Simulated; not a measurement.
**WS2: single-point calculation**

WS2 (slab, 3 atoms in the cell), computed with DFT PBEsol, scalar-relativistic, plane waves, PAW, no spin polarisation.

Figures and captions count atoms from 1; the log counts them from 0 in places.

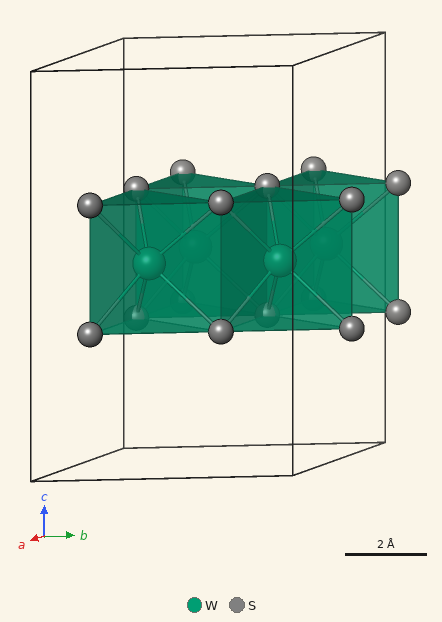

Figure 1. The input geometry (polyhedral view of the 2 × 2 repeat of the cell, with the vacuum cut short, seen slightly off an axis; polyhedra are completed across the faces of the cell). An atom can appear more than once, as a periodic image.

Input:
```yaml
crystal:
  lattice:
    - [3.277692, 0.0, 0.0]
    - [-1.638846, 2.838565, 0.0]
    - [0.0, 0.0, 18.0]
  atoms:
    - { symbol: W, position: [0.33333333, 0.66666667, 0.5] }
    - { symbol: S, position: [0.66666667, 0.33333333, 0.58931663] }
    - { symbol: S, position: [0.66666667, 0.33333333, 0.41068337] }
  periodic: [true, true, false]
basis:
  ecutwfc: 420
kpoints:
  mp_grid: { grid: [6, 6, 1] }
hamiltonian:
  xc: pbesol
scf:
  occupations: { method: gaussian, width: 0.1 }
output:
  forces: true
  stress: true
  eigenvalues: true
```

Run on 4 threads of Intel Xeon @ 2.50GHz (Skylake/Cascade Lake), 16 GiB of memory available, shared host.

Run as:
```bash
dft run input.yaml --threads 4 --pin off --max-ram 11264MiB --backend cpu --events-out ev --progress --plain --runs-dir out
```

The program's output:
```
Warning: crystal.periodic: the lattice vector that does not repeat stood 0.000° off the slab's normal, 18.000 Å along it as the deck builds it. The run solves the slab on a vector along the normal, 30.231 Å long, with every atom where it was (on the deck's vector they left 14.78 Å outside them, and the widest stretch free of ions among them is 1.61 Å). A fractional position that the run reports is one of the run's cell, which starts as this one, and not of the deck's: it goes into a deck with that cell's vectors. The slab on that cell runs as it stands in a deck that lists each atom with its symbol and moment, types crystal.periodic and leaves out crystal.checkpoint, crystal.saddle_side, crystal.structure_sha256, crystal.space_group, crystal.setting, crystal.reduce_to_primitive, crystal.supercell, crystal.defects and each atom's wyckoff. Where those keys changed the vectors of the plane, lay the indices of each lattice_plane and lattice_line anew on these rows. Along the normal they count this vector already. An outside_sphere can name other atoms there (type this run's as sites). In the order of the run's atom list the slab is: crystal.lattice: [[3.277692, 0.0, 0.0], [-1.638846, 2.838565, 0.0], [0.0, -0.0, 30.23079736]]; position: [0.33333333, 0.66666667, 0.2977096466502199]; position: [0.6666666700000001, 0.33333333, 0.3508904913647967]; position: [0.6666666700000001, 0.33333333, 0.244528801935643];
crystal.periodic: the lattice vector that does not repeat stood 0.000° off the slab's normal, 18.000 Å along it as the deck builds it. The run solves the slab on a vector along the normal, 30.231 Å long, with every atom where it was (on the deck's vector they left 14.78 Å outside them, and the widest stretch free of ions among them is 1.61 Å). A fractional position that the run reports is one of the run's cell, which starts as this one, and not of the deck's: it goes into a deck with that cell's vectors. The slab on that cell runs as it stands in a deck that lists each atom with its symbol and moment, types crystal.periodic and leaves out crystal.checkpoint, crystal.saddle_side, crystal.structure_sha256, crystal.space_group, crystal.setting, crystal.reduce_to_primitive, crystal.supercell, crystal.defects and each atom's wyckoff. Where those keys changed the vectors of the plane, lay the indices of each lattice_plane and lattice_line anew on these rows. Along the normal they count this vector already. An outside_sphere can name other atoms there (type this run's as sites). In the order of the run's atom list the slab is: crystal.lattice: [[3.277692, 0.0, 0.0], [-1.638846, 2.838565, 0.0], [0.0, -0.0, 30.23079736]]; position: [0.33333333, 0.66666667, 0.2977096466502199]; position: [0.6666666700000001, 0.33333333, 0.3508904913647967]; position: [0.6666666700000001, 0.33333333, 0.244528801935643];
Engine: dft, x86_64-unknown-linux-gnu
Pseudopotentials: kind: paw
Pseudopotential: W, paw, valence charge 14, recommended cutoff 420 eV (normal), W.paw
Pseudopotential: S, paw, valence charge 6, recommended cutoff 420 eV (normal), S.paw
Functional definition: PBEsol
  exchange = pbesol_x
  correlation = pbesol_c
Crystal: 3 atoms, lattice volume = 281.266 Å³
Basis set: ecut = 420 eV, 5597 PW (Γ), exchange–correlation on 48×48×432 points (8 copies of the dense FFT grid, shifted against one another)
Bands: 17, of which v1, the nominal top of the filled ones, is band 13 counted from 1 (12 counted from 0)
Symmetry: 12 space group operations
Space group: P-6m2 (ITA 187), of the structure as read, at distance tolerance 6.6e-5 Å
k-points: 7 of 36 (time reversal used)
Non-local potential: W, projectors of the file, l = 0: 3, l = 1: 2, l = 2: 2, l = 3: 1
Non-local potential: S, projectors of the file, l = 0: 2, l = 1: 2, l = 2: 2
PAW form: soft (Blöchl's): semilocal exchange-correlation on the pseudo side does not see the compensation charge
PAW frozen core: W, regenerated for the run's functional, and the local potential with it (the file was generated under x = pbe(κ = 0.804, μ = 0.2195149727645171), c = pbe(β = 0.06672455060314922))
PAW frozen core: S, regenerated for the run's functional, and the local potential with it (the file was generated under x = pbe(κ = 0.804, μ = 0.2195149727645171), c = pbe(β = 0.06672455060314922))
PAW one-centre angular grid: W, 590 points (default); XC on 64 Gauss nodes
PAW one-centre angular grid: S, 110 points (default); XC on 64 Gauss nodes
Initial density: superposition of atomic densities (neutral atoms: chi_scale 0, normalization atom), corrected by the library's trained network
Initial wavefunctions: pseudopotential atomic-orbital guess
Functional: x = pbesol(κ = 0.804, μ = 0.12345679012345678), c = pbesol(β = 0.046)
SCF iter   1: F=—  HF=-12028.758386 eV  |F-HF|=—  |Δ(HF+E_count)|=         —  Δρ=3.90e-3  dr2=9.07e-2  ethr=1.77e-3  ⟨swp⟩=13.1  Hψ=1107  notcnv=0
preconditioner: auto → none  [insulator: Δε(μ)=1.507 eV  Ē_g=8.097 eV  σ=0.100 eV  W_gap=1.00  n_scr=16 (ndim 8)  ℏωp=9.4 eV  f_vac=0.765  D(μ)=0.00/eV (n_scr^D=0)  ε∞_Penn≈2.3]
SCF iter   2: F=—  HF=-12028.805379 eV  |F-HF|=—  |Δ(HF+E_count)|=   4.70e-2  Δρ=5.84e-3  dr2=3.56e-1  ethr=3.49e-4  ⟨swp⟩=4.1  Hψ=344  notcnv=0  recentre
SCF iter   3: F=—  HF=-12028.750880 eV  |F-HF|=—  |Δ(HF+E_count)|=   5.45e-2  Δρ=1.55e-3  dr2=5.10e-3  ethr=3.49e-4  ⟨swp⟩=2.6  Hψ=215  notcnv=0
SCF iter   4: F=—  HF=-12028.753881 eV  |F-HF|=—  |Δ(HF+E_count)|=   3.00e-3  Δρ=3.39e-4  dr2=1.98e-4  ethr=1.96e-5  ⟨swp⟩=3.3  Hψ=301  notcnv=0
SCF iter   5: F=—  HF=-12028.753992 eV  |F-HF|=—  |Δ(HF+E_count)|=   1.11e-4  Δρ=1.28e-4  dr2=1.95e-5  ethr=7.60e-7  ⟨swp⟩=3.9  Hψ=303  notcnv=0
SCF iter   6: F=—  HF=-12028.754003 eV  |F-HF|=—  |Δ(HF+E_count)|=   1.16e-5  Δρ=2.77e-5  dr2=2.87e-6  ethr=7.51e-8  ⟨swp⟩=3.1  Hψ=262  notcnv=0
SCF iter   7: F=-12028.754003 eV  HF=-12028.754003 eV  |F-HF|=1.55e-9  |Δ(HF+E_count)|=   4.89e-7  Δρ=4.90e-6  dr2=5.82e-8  ethr=3.85e-10  ⟨swp⟩=10.9  Hψ=1007  notcnv=0
SCF 1 converged in 7 iterations: F = -12028.754003 eV  dr2 = 5.82e-8
  greatest PAW one-centre occupation: 1.000 electrons in one spin orbital (limit 2), on the W atom at site 0 (counted from 0), in its partial waves of l = 0
```

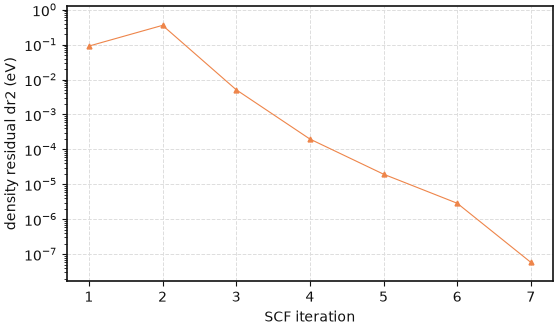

Figure 2. Convergence of the self-consistent field: density residual dr2 against the SCF iteration. The residual comes down, with one marked jump up, by a factor of about 4, at step 2.

```
SCF converged after 7 iterations
Free energy (F): -12028.754003 eV
Harris-Foulkes:  -12028.754003 eV  (|F-HF|=1.55e-9)
Internal energy: -12028.754003 eV  (E = F + TS)
E sigma→0 (E₀):  -12028.754003 eV
Fermi energy:    -4.981100 eV
--- Per-component energies (eV) ---
  E_band       = -621.135235
  E_kinetic    = 657.550381
  E_local      = -41684.949831  (includes V_loc(G=0)·N_el)
  E_nonlocal   = 59.958521
  E_hartree    = 20446.644151
  E_xc         = -454.965734
  E_vxc        = -410.091920  (∫ρ·V_xc dr)
  E_paw        = -9603.982906  (= ΣΔE_a)
  E_vpaw       = -136.879306  (= ΣTr[D̂ρ^β])
  E_aug_tail   = -0.000057  (compensation charges beyond the density's cutoff)
  E_ewald      = 18550.645780
  E_core_change = 0.345691  (= ΣΔE_core)
  E_smearing   = -0.000000  (= −TS)
  E_closure    = -0.000000  (closes the sum)
  Σ components = -12028.754003   (vs F -12028.754003, Δ=0.00e0)
--- Forces (eV/Å), atoms counted from 1 ---
  atom   1  W     -0.00000000     0.00000000     0.00000000
  atom   2  S     -0.00000000    -0.00000000    -1.52240670
  atom   3  S     -0.00000000    -0.00000000     1.52240670
  max |Σ_I F_I| component: 1.16e-17 eV/Å
--- 2D stress c σ (N/m, compression-positive) ---
       -9.309109       0.000000       0.000000
       -0.000000      -9.309109       0.000000
        0.000000       0.000000       0.000000
  P = ½ c Tr σ = -9.3091 N/m
--- Band table (eV; the first three rows and the last of 7) ---
  k-point 0: bands = ["-79.8986", "-44.0917", "-43.9995", "-43.9995", "-20.0096", "-18.5988", "-11.7137", "-8.4285", "-8.4285", "-7.7333", "-7.3383", "-7.3383", "-5.7695", "-3.1681", "-3.1681", "-3.0803", "-3.0803"]
  k-point 1: bands = ["-79.8959", "-44.0814", "-44.0590", "-44.0136", "-19.6269", "-18.4453", "-11.2453", "-9.3793", "-8.6960", "-8.0674", "-7.8730", "-7.1500", "-6.1034", "-3.6047", "-3.3538", "-3.2706", "-2.5575"]
  k-point 2: bands = ["-79.8906", "-44.1761", "-44.0607", "-44.0417", "-18.7350", "-18.0963", "-11.1479", "-10.0664", "-9.9512", "-8.6452", "-7.6151", "-7.3669", "-6.8497", "-3.5025", "-3.3994", "-2.4960", "-1.7763"]
  k-point 6: bands = ["-79.8866", "-44.1742", "-44.1526", "-44.0452", "-17.9223", "-17.7551", "-11.0548", "-10.8017", "-9.9478", "-9.4979", "-8.8485", "-8.0459", "-5.7823", "-4.1898", "-2.6251", "-2.1902", "-0.9570"]
```

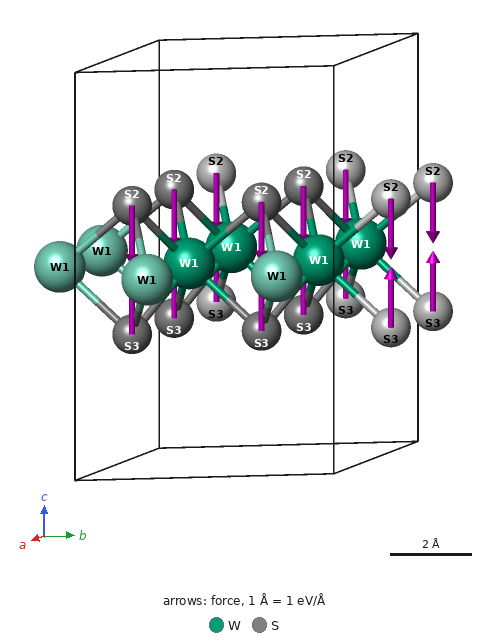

Figure 3. Forces on the atoms as pink arrows (ball-and-stick view of the 2 × 2 repeat of the cell, with the vacuum cut short, seen slightly off an axis; neighbours outside the cell are drawn fainter; atoms are numbered from 1 in the order of the input). The largest act on S2, S3 (1.52 eV/Å). The geometry is not a stationary point of this energy.

Results in brief:

```json
{"quantity": "outcome", "value": "converged"}
{"quantity": "electrons treated", "value": "26"}
{"quantity": "free energy", "value": "−12028.7540 eV"}
{"quantity": "Fermi energy", "value": "−4.981 eV"}
{"quantity": "gap on the k-point mesh", "value": "1.58 eV"}
{"quantity": "largest force (length of the vector)", "value": "1.522 eV/Å"}
{"quantity": "wall time", "value": "5.2 s (CPU time 8.1 s)"}
{"quantity": "peak memory", "value": "0.55 GiB"}
```

Notes:

Spin–orbit coupling is left out, which matters for W.
